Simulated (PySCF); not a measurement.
## Electronic structure of C4H6FNS in real space

Input

```
{"job": {"kind": "nmr", "xc": "PBE0", "basis": "pcSseg-1"}, "charge": 0, "multiplicity": 1}
C      2.310653    -0.262785     0.841382
N      1.370032    -0.564331     0.065864
C      0.107829     0.017819     0.218602
C     -1.083265    -0.818220    -0.182574
F     -2.210634    -0.699349     0.568215
C     -0.673133     0.318406    -1.051488
S     -1.643401     1.821173    -1.183055
H      2.225253     0.445813     1.670485
H      3.269338    -0.731179     0.683447
H     -0.049051     0.704612     1.054333
H     -0.943970    -1.838457    -0.515194
H     -0.193380     0.079032    -1.989305
H     -2.490660     1.527950    -0.198441
```

Launched as:

```sh
OMP_NUM_THREADS=1 python probes_run.py task.json out
```

Geometry: GFN2-xTB.

Theory: PBE0/pcSseg-1, SCF density, gas phase, non-relativistic (PySCF).

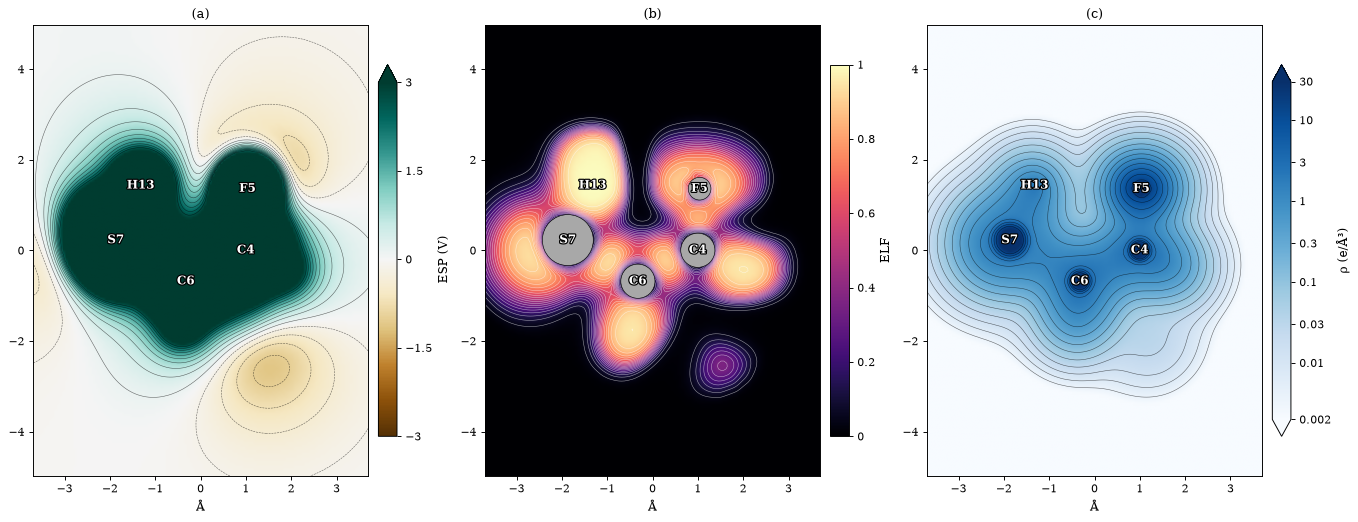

Figure 1. (a) molecular electrostatic potential; (b) ELF; (c) total electron density on the plane of atoms F5, C4 and C6. Grey discs cover the atomic cores in the ELF map.

**What do the fields say about this system?**

Atoms in the plane: C, F, S and H. C–F (1.36 Å): the density is about 2.2 e/Å³ at the midpoint, with its minimum of 1.7 e/Å³ about 0.5 Å from C; the ELF peaks at about 0.85 between the atoms, as expected for a shared but strongly polarised pair. C–C (1.49 Å): the density is about 1.7 e/Å³ at the midpoint; the ELF peaks at about 0.90 between the atoms; localised, covalent bonding. C–S (1.79 Å): the density is about 1.3 e/Å³ at the midpoint; the ELF peaks at about 0.90 between the atoms, as expected for a covalent bond. S–H (1.33 Å): ρ is about 1.5 e/Å³ halfway; the ELF climbs to about 1 towards the hydrogen, as it does in any bond to H. The ELF also peaks beside S7 and F5, away from the bonds: lone-pair regions. In this plane, outside the dense part of the molecule, the potential is most negative (−1.1 V) near N2, which lies off the plane.

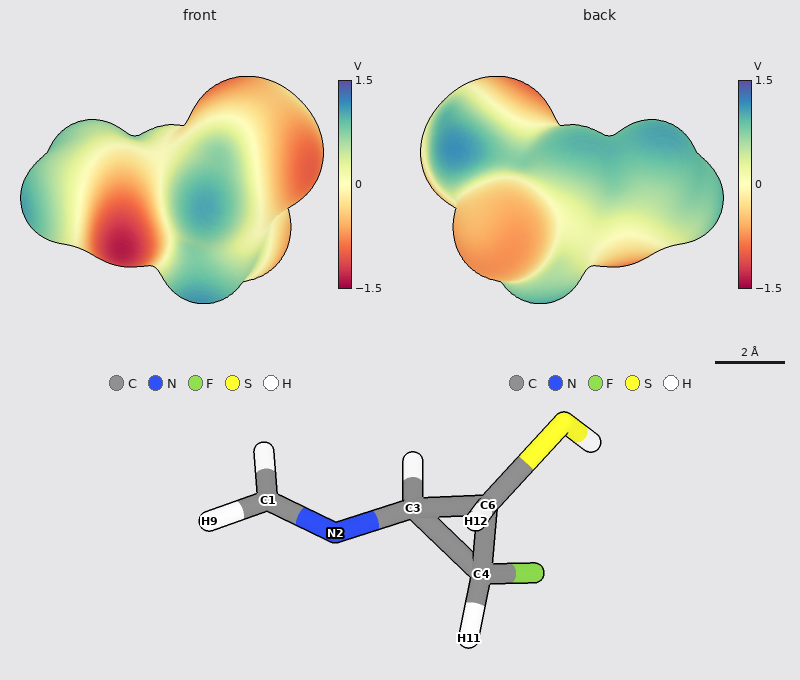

Figure 2. The electrostatic potential painted on the density surface at 0.002 e/bohr³, seen from the front and from behind; the colour scale runs from red (negative) to blue (positive). The bare structure is drawn below in the same view.

**Which sites attract a positive test charge, and which a negative one?**

A positive charge is drawn to the negative regions and a negative charge to the positive ones. The most negative region (about −1.3 V) lies over N2, the most positive (about +1.1 V) over H11 and H13. N2 is a likely acceptor of a hydrogen bond.

The PBE0/pcSseg-1 NMR shielding run behind this (13 atoms in its input) took 39 s of wall time on one thread (processor not recorded).
